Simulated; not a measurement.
LiSi16: several calculations on one system

**1. Relaxation**

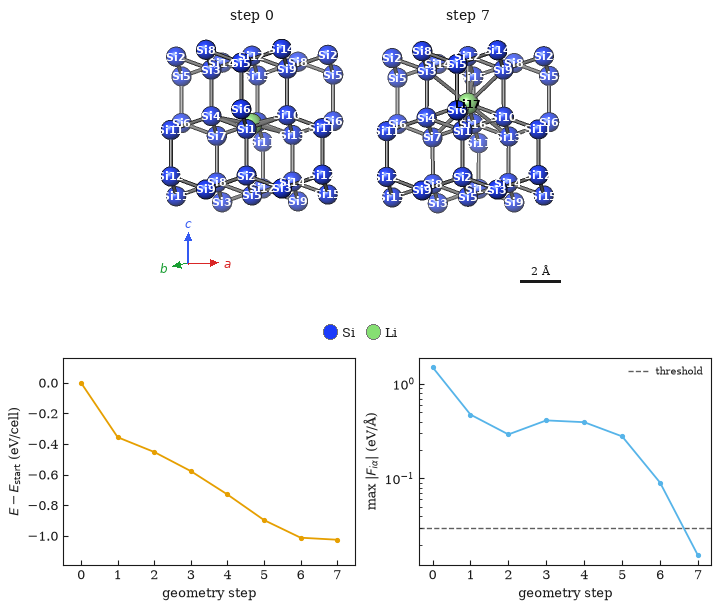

First and last geometry of a relaxation of a defect cell of composition LiSi16 (cell charge +1), with the history of the run. A ball-and-stick model of the atoms within 5.8 Å of the atom that moves most (axes of the conventional cell (3 times the calculation's cell) (origin shifted)), seen from a free direction. Lengths and directions refer to the drawn axes.

It is an interstitial Li in diamond Si. The run was meant to prepare an end point of a later path (interstitial hop) calculation, from a guessed geometry; whether the relaxed structure still is that end point isn't judged here.

The calculation used an electronic-structure code, DFT r2SCAN-D3(BJ), scalar-relativistic, plane waves, PAW.

Input
```yaml
crystal:
  lattice:
    - [0.0, 5.43, 5.43]
    - [5.43, 0.0, 5.43]
    - [5.43, 5.43, 0.0]
  atoms:
    - { symbol: Si, position: [0.0, 0.0, 0.0] }
    - { symbol: Si, position: [0.125, 0.125, 0.125] }
    - { symbol: Si, position: [0.0, 0.0, 0.5] }
    - { symbol: Si, position: [0.125, 0.125, 0.625] }
    - { symbol: Si, position: [0.0, 0.5, 0.0] }
    - { symbol: Si, position: [0.125, 0.625, 0.125] }
    - { symbol: Si, position: [0.0, 0.5, 0.5] }
    - { symbol: Si, position: [0.125, 0.625, 0.625] }
    - { symbol: Si, position: [0.5, 0.0, 0.0] }
    - { symbol: Si, position: [0.625, 0.125, 0.125] }
    - { symbol: Si, position: [0.5, 0.0, 0.5] }
    - { symbol: Si, position: [0.625, 0.125, 0.625] }
    - { symbol: Si, position: [0.5, 0.5, 0.0] }
    - { symbol: Si, position: [0.625, 0.625, 0.125] }
    - { symbol: Si, position: [0.5, 0.5, 0.5] }
    - { symbol: Si, position: [0.625, 0.625, 0.625] }
    - { symbol: Li, position: [0.8114831, 0.3113091, 0.8023232] }
total_charge: 1
basis:
  ecutwfc: 500.0
kpoints:
  mp_grid: { grid: [2, 2, 2] }
hamiltonian:
  xc: r2scan
  dispersion: d3bj
scf:
  occupations: { method: fermi_dirac, width: 0.05 }
  lower_state_search: "off"
relax:
  f_tol: 0.03
  max_steps: 60
  adjacent_minimum: "off"
output:
  write_density: true
  write_potential: true
  elf: true
  volumetric_format: npy
```

Run as
```bash
dft run input.yaml --threads 2 --pin off --max-ram 5120MiB --backend cpu --events-out ev --progress --plain --runs-dir out
```

Q: What do the curves and the structures tell?

A: It converged. Li17 moves most: 1.04 Å along +c. Largest moves by element: Li 1.04 Å, Si 0.09 Å. The lattice vectors keep their values. Some distances before and after: Si12–Li17 3.449 → 2.393 Å, Si9–Li17 3.493 → 2.735 Å, Si15–Li17 3.455 → 2.734 Å, Si7–Li17 2.227 → 2.738 Å. New near contacts form: Si12–Li17 (3.45 → 2.39 Å). Among the angles between lasting bonds that change: Si1–Li17–Si16 175.9° → 125.1°, Si15–Si16–Li17 98.1° → 69.9°, Si11–Si16–Li17 152.4° → 179.9°. After 7 geometry steps the energy has fallen by 1.025 eV per cell of the calculation. The largest force component goes from 1.5 to 0.015 eV/Å. The run took about 4 core-minutes on a shared host.

Limits of the set-up: the periodic images lie only 7.7 Å apart, so the values are limited by the cell's size; the cell is charged, on a uniform background, and energies carry no finite-size correction.

**2. Relaxation**

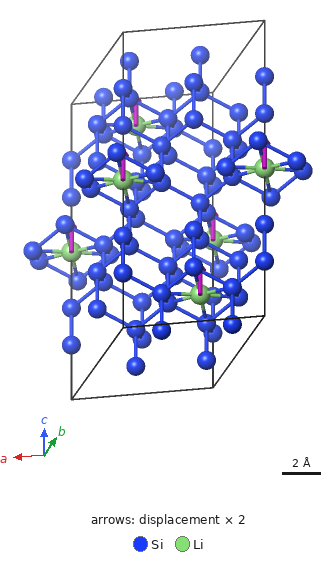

This is a relaxation of a defect cell of composition LiSi₁₆ (cell charge +1). The starting structure is drawn; purple arrows show the displacements, magnified 2 times.

The picture is a ball-and-stick view of the conventional cell (3 times the calculation's cell) (origin shifted), seen from a free direction. Lengths and directions refer to the drawn axes.

It is an interstitial Li in diamond Si. The run was meant to prepare an end point of a later path (interstitial hop) calculation, from a guessed geometry; whether the relaxed structure still is that end point isn't judged here.

These are results of DFT r2SCAN-D3(BJ), scalar-relativistic, plane waves, PAW, not measurements.

Input
```yaml
crystal:
  lattice:
    - [0.0, 5.43, 5.43]
    - [5.43, 0.0, 5.43]
    - [5.43, 5.43, 0.0]
  atoms:
    - { symbol: Si, position: [0.0, 0.0, 0.0] }
    - { symbol: Si, position: [0.125, 0.125, 0.125] }
    - { symbol: Si, position: [0.0, 0.0, 0.5] }
    - { symbol: Si, position: [0.125, 0.125, 0.625] }
    - { symbol: Si, position: [0.0, 0.5, 0.0] }
    - { symbol: Si, position: [0.125, 0.625, 0.125] }
    - { symbol: Si, position: [0.0, 0.5, 0.5] }
    - { symbol: Si, position: [0.125, 0.625, 0.625] }
    - { symbol: Si, position: [0.5, 0.0, 0.0] }
    - { symbol: Si, position: [0.625, 0.125, 0.125] }
    - { symbol: Si, position: [0.5, 0.0, 0.5] }
    - { symbol: Si, position: [0.625, 0.125, 0.625] }
    - { symbol: Si, position: [0.5, 0.5, 0.0] }
    - { symbol: Si, position: [0.625, 0.625, 0.125] }
    - { symbol: Si, position: [0.5, 0.5, 0.5] }
    - { symbol: Si, position: [0.625, 0.625, 0.625] }
    - { symbol: Li, position: [0.81508251, 0.5568088, 0.8166528] }
total_charge: 1
basis:
  ecutwfc: 500.0
kpoints:
  mp_grid: { grid: [2, 2, 2] }
hamiltonian:
  xc: r2scan
  dispersion: d3bj
scf:
  occupations: { method: fermi_dirac, width: 0.05 }
  lower_state_search: "off"
relax:
  f_tol: 0.03
  max_steps: 60
  adjacent_minimum: "off"
```

Launched with:
```bash
dft run input.yaml --threads 2 --pin off --max-ram 5120MiB --backend cpu --events-out ev --progress --plain --runs-dir out
```

Atoms of which element are displaced furthest, and by how much?

Answer. Lithium: up to 1.05 Å, against 0.09 Å for silicon.

Describe the change and its energy.

Answer. The largest move is that of Li17, 1.05 Å along +c. Largest moves by element: Li 1.05 Å, Si 0.09 Å. The cell doesn't change. Among the contacts that change: Si1–Li17 3.491 → 2.401 Å, Si4–Li17 3.509 → 2.749 Å, Si10–Li17 3.502 → 2.749 Å, Si2–Li17 3.487 → 2.749 Å. New near contacts form: Si1–Li17 (3.49 → 2.40 Å). Bond angles that change, for instance: Si5–Li17–Si16 178.4° → 126.2°, Si10–Si13–Li17 99.1° → 70.4°, Si6–Si13–Li17 151.4° → 179.2°. The energy falls by 1.023 eV per cell of the calculation in 7 accepted moves (8 points after the start). Largest force component: 1.4 eV/Å at the start, 0.02 eV/Å at the end. 1 step only repeated the SCF at the same geometry.

Limits of the set-up: the periodic images lie only 7.7 Å apart, so the values are limited by the cell's size; the cell is charged, on a uniform background, and energies carry no finite-size correction.

**3. Path**

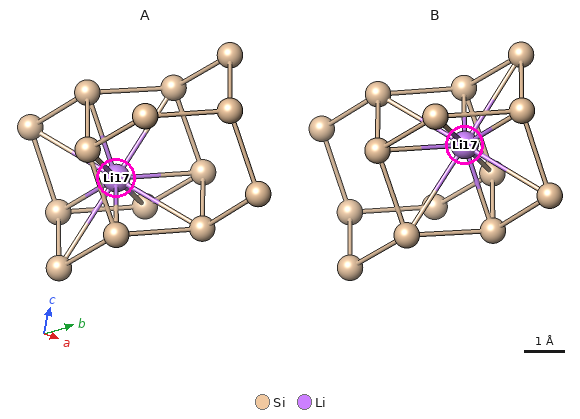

The two relaxed end points of a path for Si with an interstitial Li (17 atoms in the cell, charge +1). A ball-and-stick model of the atoms within 4.2 Å of the middle of the path, seen slightly off an axis. The moving atom is ringed, with any periodic copies. Bonds to atoms that aren't drawn are left out.

These are results of DFT r2SCAN-D3(BJ), scalar-relativistic, plane waves, PAW, not measurements.

The input:
```yaml
crystal:
  lattice:
    - [0.0, 5.43, 5.43]
    - [5.43, 0.0, 5.43]
    - [5.43, 5.43, 0.0]
  atoms:
    - { symbol: Si, position: [0.00559345, 0.00173678, 0.00505545] }
    - { symbol: Si, position: [0.12781756, 0.13108624, 0.12725516] }
    - { symbol: Si, position: [0.00573001, 0.00162212, 0.50108114] }
    - { symbol: Si, position: [0.13541942, 0.12633549, 0.62581876] }
    - { symbol: Si, position: [0.00366345, 0.50365354, 0.00314101] }
    - { symbol: Si, position: [0.12788759, 0.6278781, 0.12738625] }
    - { symbol: Si, position: [0.0055618, 0.5055516, 0.50125677] }
    - { symbol: Si, position: [0.12780038, 0.62778963, 0.63056935] }
    - { symbol: Si, position: [0.5016409, 0.00163043, 0.00517376] }
    - { symbol: Si, position: [0.62634804, 0.12633811, 0.13491141] }
    - { symbol: Si, position: [0.50354473, 0.00353512, 0.50303874] }
    - { symbol: Si, position: [0.62620723, 0.12619643, 0.62563986] }
    - { symbol: Si, position: [0.50174603, 0.50558387, 0.00505608] }
    - { symbol: Si, position: [0.63109621, 0.62780719, 0.12725556] }
    - { symbol: Si, position: [0.5016328, 0.50571939, 0.50108132] }
    - { symbol: Si, position: [0.6263455, 0.63540979, 0.6258188] }
    - { symbol: Li, position: [0.753448, 0.25343529, 0.75278378] }
total_charge: 1
basis:
  ecutwfc: 500.0
kpoints:
  mp_grid: { grid: [2, 2, 2] }
hamiltonian:
  xc: r2scan
  dispersion: d3bj
scf:
  occupations: { method: fermi_dirac, width: 0.05 }
  lower_state_search: "off"
neb:
  images: 5
  f_tol: 0.05
  initial_path: linear
  max_iterations: 7
  final_atoms:
    - { symbol: Si, position: [-0.00188012, 0.00576563, -0.0017843] }
    - { symbol: Si, position: [0.12361837, 0.13414662, 0.12370953] }
    - { symbol: Si, position: [-0.00529215, 0.01052145, 0.4975415] }
    - { symbol: Si, position: [0.12360584, 0.1341625, 0.61883622] }
    - { symbol: Si, position: [-0.00086265, 0.51304334, -0.00077457] }
    - { symbol: Si, position: [0.12076249, 0.63783374, 0.1208546] }
    - { symbol: Si, position: [-0.00087815, 0.51306264, 0.48889696] }
    - { symbol: Si, position: [0.12400588, 0.63680561, 0.61974281] }
    - { symbol: Si, position: [0.49744896, 0.01051986, -0.00519988] }
    - { symbol: Si, position: [0.61874236, 0.13415769, 0.12370071] }
    - { symbol: Si, position: [0.49744294, 0.01052462, 0.49753727] }
    - { symbol: Si, position: [0.62202098, 0.1340594, 0.62211461] }
    - { symbol: Si, position: [0.48880538, 0.51305668, -0.00078537] }
    - { symbol: Si, position: [0.6196528, 0.63680338, 0.12409825] }
    - { symbol: Si, position: [0.49776315, 0.50683355, 0.4978575] }
    - { symbol: Si, position: [0.61965376, 0.63680983, 0.61974359] }
    - { symbol: Li, position: [0.87047266, 0.38870226, 0.87056339] }
  order_check: false
```

Command:
```bash
dft run input.yaml --threads 2 --pin off --max-ram 5120MiB --backend cpu --events-out ev --progress --plain --runs-dir out
```

Q: Predict the minimum-energy path and its barrier.

A: The two ends have nearly the same energy, and the highest point, image 3, lies 0.63 eV above the start. The Li atom travels furthest, 2.32 Å from end to end, along [1 1 1], on a straight line. At the highest image its nearest neighbour (Si) is 2.34 Å away, against 2.39 Å at the start, and the surrounding atoms stand up to 0.16 Å off the mean of their end positions. The band converged in 4 iterations, with a climbing image at the top.

Energies of the converged images:

```csv
image,path (Å),E (eV)
0,0.00,0.000
1,0.42,0.125
2,0.84,0.452
3,1.26,0.633
4,1.68,0.450
5,2.10,0.122
6,2.52,0.001
```

The geometry at the top of the path:

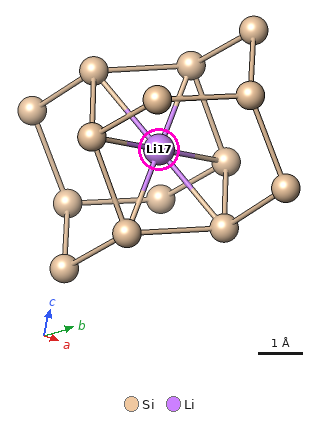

Limits of the set-up: the periodic images lie only 7.7 Å apart, so the values are limited by the cell's size; the cell is charged, on a uniform background, and energies carry no finite-size correction.
